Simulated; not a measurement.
## Sc5AlN6: single-point calculation

The run: single-point calculation of Sc5AlN6 (P-3m1, 12 atoms in the cell). Method and program: DFT PBE, scalar-relativistic, plane waves, PAW, no spin polarisation.

The structure was made by a generator, so it may or may not be a known phase.

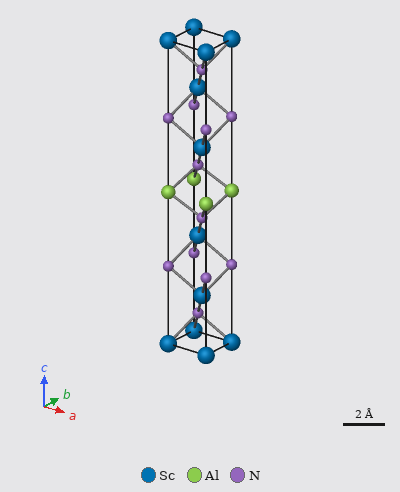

**Figure 1.** The input geometry (ball-and-stick view of the cell of the calculation, seen slightly off an axis). An atom can appear more than once, as a periodic image. Near neighbours in the periodic cell (some may lie outside the picture): Sc has 6 N at 2.24 Å; Al has 6 N at 2.14 Å; N has 6 Sc at 2.24 Å; N has 3 Al at 2.14 Å and 3 Sc at 2.24 Å.

### Input file
```yaml
crystal:
  lattice:
    - [3.1471206067, 0.0, 0.0]
    - [-1.5735603034, 2.7254863942, 0.0]
    - [0.0, 0.0, 15.361785]
  atoms:
    - { symbol: Sc, position: [0.3333333333, 0.6666666667, 0.82948] }
    - { symbol: Sc, position: [0.6666666667, 0.3333333333, 0.658743] }
    - { symbol: Sc, position: [0.3333333333, 0.6666666667, 0.341257] }
    - { symbol: Sc, position: [0.6666666667, 0.3333333333, 0.17052] }
    - { symbol: Sc, position: [0.0, 0.0, 0.0] }
    - { symbol: Al, position: [0.0, 0.0, 0.5] }
    - { symbol: "N", position: [0.0, 0.0, 0.744159] }
    - { symbol: "N", position: [0.3333333333, 0.6666666667, 0.573677] }
    - { symbol: "N", position: [0.6666666667, 0.3333333333, 0.426323] }
    - { symbol: "N", position: [0.0, 0.0, 0.255841] }
    - { symbol: "N", position: [0.3333333333, 0.6666666667, 0.085274] }
    - { symbol: "N", position: [0.6666666667, 0.3333333333, 0.914726] }
basis:
  ecutwfc: 420
kpoints:
  mp_grid: { grid: [12, 12, 4] }
  band_path: { path: [VBM, CBM], npoints: 2 }
hamiltonian:
  xc: pbe
scf:
  occupations: { method: gaussian, width: 0.01 }
output:
  forces: false
  stress: false
  eigenvalues: true
checkpoint:
  read: start.run
  write: ck
  compress: false
  write_wavefunctions: false
  write_every: 100000
```

Command:
```bash
dft run input.yaml --threads 4 --pin off --max-ram 8192MiB --backend cpu --events-out ev --progress --plain --runs-dir out
```

### What the program printed
```
Warning: checkpoint.read: basis.xc_grid differs: saved 2, current 1 (points along each axis for each point of the dense box; where the key is left out runs that use forces, runs that use the stress, dielectric runs by a finite field, finite-displacement phonons, runs of phonons.displacement_patterns under a GGA or a meta-GGA, phonons by method: dfpt, dielectric runs by the response, runs on support functions, runs on PAW files under a meta-GGA or a hybrid on one, runs at kind: all_electron or under a hybrid on a GGA, runs under a text's formulas of a gradient, and runs on PAW files that evaluate rPW86 or Becke's exchange or LYP's correlation can take a finer level, which can go by the root key accuracy; a number is taken as typed: the saved number, typed, holds this deck to the state's level, where the deck is accepted there); the SCF iterates at this deck's level from the saved density; a trajectory continued from that state goes on on another energy surface; basis.xc_grid: 2, typed and accepted, keeps it on the saved one
Engine: dft, aarch64-unknown-linux-gnu
Pseudopotentials: kind: paw
Pseudopotential: Sc, paw, valence charge 11, recommended cutoff 420 eV (normal), Sc.paw
Pseudopotential: Al, paw, valence charge 3, recommended cutoff 420 eV (normal), Al.paw
Pseudopotential: N, paw, valence charge 5, recommended cutoff 420 eV (normal), N.paw
Functional definition: PBE
  parameter kappa = 0.804
  parameter beta = 0.06672455060314922
  exchange = pbe_x(kappa = kappa, mu = beta*pi^2/3)
  correlation = pbe_c(beta = beta)
Crystal: 12 atoms, lattice volume = 131.765 Å³
Basis set: ecut = 420 eV, 2547 PW (Γ)
Bands: 56, of which v1, the nominal top of the filled ones, is band 44 counted from 1 (43 counted from 0)
Symmetry: 12 space group operations
Space group: P-3m1 (ITA 164), of the structure as read, at distance tolerance 5.1e-5 Å
k-points: 69 of 576
Non-local potential: Sc, projectors of the file, l = 0: 3, l = 1: 2, l = 2: 3, l = 3: 1
Non-local potential: Al, projectors of the file, l = 0: 2, l = 1: 2, l = 2: 1
Non-local potential: N, projectors of the file, l = 0: 2, l = 1: 2, l = 2: 1
PAW form: soft (Blöchl's): semilocal exchange-correlation on the pseudo side does not see the compensation charge
PAW one-centre angular grid: Sc, 590 points (default); XC on 64 Gauss nodes
PAW one-centre angular grid: Al, 110 points (default); XC on 64 Gauss nodes
PAW one-centre angular grid: N, 110 points (default); XC on 64 Gauss nodes
Initial density: read from a saved state, or passed on in memory by an earlier SCF of this step, an earlier step, the calling program or the single point that the run made first
Initial wavefunctions: pseudopotential atomic-orbital guess
Functional: x = pbe(κ = 0.804, μ = 0.2195149727645171), c = pbe(β = 0.06672455060314922)
iter 1 solved again at ethr=5.30e-9 eV; its pass at ethr=3.10e-3 eV (dr2=4.66e-6 eV) is discarded
SCF iter   1: F=—  HF=-13541.537969 eV  |F-HF|=—  |Δ(HF+E_count)|=         —  Δρ=2.57e-6  dr2=1.01e-8  ethr=5.30e-9  ⟨swp⟩=4.6  Hψ=27602  notcnv=0
preconditioner: auto → Resta (q_TF=auto, 2.551 Å⁻¹)  ε∞=3.7  [insulator: Δε(μ)=0.142 eV  Ē_g=17.291 eV  σ=0.010 eV  W_gap=1.00  n_scr=42 (ndim 8)  ℏωp=28.6 eV  f_vac=0.000  D(μ)=0.00/eV (n_scr^D=0)  ε∞_Penn≈3.7]
SCF iter   2: F=-13541.537969 eV  HF=-13541.537969 eV  |F-HF|=7.35e-10  |Δ(HF+E_count)|=   3.19e-7  Δρ=1.47e-6  dr2=1.83e-9  ethr=1.15e-11  ⟨swp⟩=5.2  Hψ=8810  notcnv=0
SCF 1 converged in 2 iterations: F = -13541.537969 eV  dr2 = 1.83e-9
  greatest PAW one-centre occupation: 0.998 electrons in one spin orbital (limit 2), on the Sc atom at site 2 (counted from 0), in its partial waves of l = 0
NSCF: frozen V_eff on 34 k-points
NSCF: frozen V_eff on 34 k-points
NSCF: frozen V_eff on 34 k-points
NSCF: frozen V_eff on 34 k-points
NSCF: frozen V_eff on 26 k-points
NSCF: frozen V_eff on 11 k-points
NSCF: frozen V_eff on 11 k-points
NSCF: frozen V_eff on 11 k-points
NSCF: frozen V_eff on 11 k-points
NSCF: frozen V_eff on 11 k-points
NSCF: frozen V_eff on 3 k-points
SCF converged after 2 iterations
Free energy (F): -13541.537969 eV
Harris-Foulkes:  -13541.537969 eV  (|F-HF|=7.35e-10)
Internal energy: -13541.537969 eV  (E = F + TS)
E sigma→0 (E₀):  -13541.537969 eV
Fermi energy:    12.427705 eV
--- Per-component energies (eV) ---
  E_band       = -457.610701
  E_kinetic    = 2133.074892
  E_local      = -4903.737727  (includes V_loc(G=0)·N_el)
  E_nonlocal   = 678.997502
  E_hartree    = 1738.405729
  E_xc         = -937.089348
  E_vxc        = -1153.617619  (∫ρ·V_xc dr)
  E_paw        = -6002.075341  (= ΣΔE_a)
  E_vpaw       = -689.140025  (= ΣTr[D̂ρ^β])
  E_aug_tail   = 0.000590  (compensation charges beyond the density's cutoff)
  E_ewald      = -6249.114266
  E_smearing   = -0.000000  (= −TS)
  E_closure    = 0.000000  (closes the sum)
  Σ components = -13541.537969   (vs F -13541.537969, Δ=0.00e0)
--- Band table (eV; the first three rows and the last of 69) ---
  k-point 0: bands = ["-35.9942", "-35.9940", "-35.8565", "-35.8265", "-35.7903", "-14.9326", "-14.8776", "-14.7007", "-14.4913", "-14.4077", "-14.4077", "-14.4076", "-14.4076", "-14.3047", "-14.2689", "-14.2689", "-14.2547", "-14.2547", "-14.2328", "-14.2328", "-2.8137", "-1.5845", "-1.5172", "-0.6877", "-0.5216", "0.0667", "6.9051", "8.0202", "8.2840", "9.7762", "9.7762", "10.0917", "10.0917", "10.3673", "10.3673", "10.4719", "10.6599", "11.1670", "11.1670", "11.5771", "11.5771", "12.2386", "12.2386", "12.3571", "14.7633", "14.9491", "14.9491", "15.1352", "15.3084", "15.3084", "15.7258", "15.7335", "15.7335", "16.0118", "16.3414", "16.3414"]
  k-point 1: bands = ["-35.9942", "-35.9940", "-35.8565", "-35.8265", "-35.7903", "-14.9340", "-14.8750", "-14.7025", "-14.4902", "-14.4077", "-14.4077", "-14.4076", "-14.4076", "-14.3050", "-14.2689", "-14.2689", "-14.2547", "-14.2547", "-14.2328", "-14.2328", "-2.8126", "-1.6810", "-1.3574", "-0.8744", "-0.3643", "0.0314", "6.9551", "7.7186", "8.6897", "9.7923", "9.7923", "9.9169", "10.0284", "10.0284", "10.4601", "10.4601", "11.0480", "11.0480", "11.1978", "11.6900", "11.6900", "12.1967", "12.1967", "12.1979", "14.8055", "14.9657", "14.9657", "15.1497", "15.2799", "15.2799", "15.5892", "15.7554", "15.7554", "16.1841", "16.3066", "16.3066"]
  k-point 2: bands = ["-35.9941", "-35.9941", "-35.8565", "-35.8265", "-35.7903", "-14.9354", "-14.8726", "-14.7044", "-14.4892", "-14.4077", "-14.4077", "-14.4076", "-14.4076", "-14.3053", "-14.2689", "-14.2689", "-14.2547", "-14.2547", "-14.2329", "-14.2329", "-2.8116", "-1.7246", "-1.1466", "-1.1042", "-0.2498", "-0.0218", "7.0236", "7.5317", "9.1770", "9.3848", "9.8149", "9.8149", "9.9733", "9.9733", "10.5590", "10.5590", "10.9308", "10.9308", "11.6705", "11.7954", "11.7954", "11.8663", "12.1401", "12.1401", "14.8479", "14.9847", "14.9847", "15.1745", "15.2508", "15.2508", "15.4835", "15.7741", "15.7741", "16.3214", "16.3214", "16.3530"]
  k-point 68: bands = ["-35.9107", "-35.9107", "-35.7493", "-35.7493", "-35.7402", "-14.8134", "-14.8072", "-14.8034", "-14.8034", "-14.7374", "-14.7374", "-14.6576", "-14.6363", "-14.6363", "-14.6039", "-14.5207", "-14.5207", "-14.3837", "-14.3837", "-14.3678", "-0.6333", "-0.6333", "-0.2118", "-0.2118", "-0.1953", "-0.1953", "6.5186", "7.9071", "7.9071", "8.3136", "8.6758", "8.6758", "8.6833", "9.1900", "9.1900", "9.5711", "9.5890", "9.5890", "9.9085", "9.9496", "9.9797", "9.9797", "10.8047", "10.8047", "15.7073", "15.7575", "15.7865", "15.7865", "16.1132", "16.1132", "16.6567", "16.6567", "16.6651", "16.8763", "17.0358", "17.0358"]
```

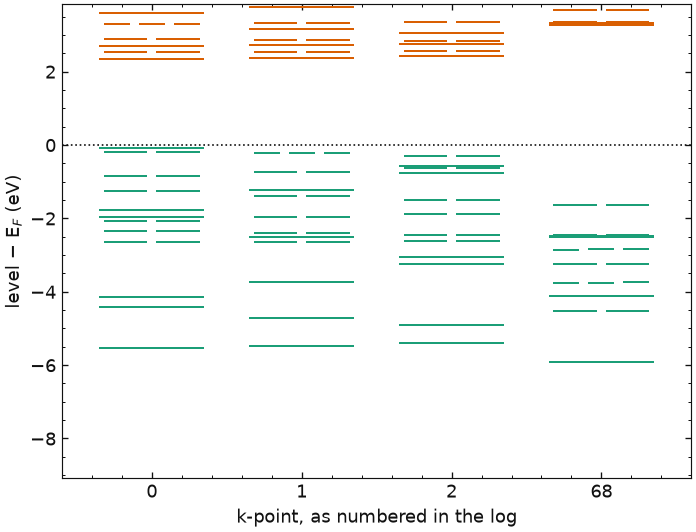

**Figure 2.** Kohn–Sham levels near the Fermi level (dotted) at the few k-points that the log prints; levels within 0.02 eV of each other stand side by side. Among these points the highest filled and lowest empty levels are 2.41 eV apart; the gap on the full mesh, 0.14 eV, has an edge at a point that isn't printed.

### Summary

```csv
quantity,value
outcome,converged
space group (tolerance 0.01 Å),P-3m1 (164)
electrons treated,88
free energy,−13541.5380 eV
Fermi energy,12.428 eV
gap on the k-point mesh,0.14 eV
gap on the band path,0.14 eV
hardware,"4 threads of Arm Neoverse V1, 24 GiB of memory available, shared host"
wall time,15 s (CPU time 59 s)
peak memory,0.72 GiB
```
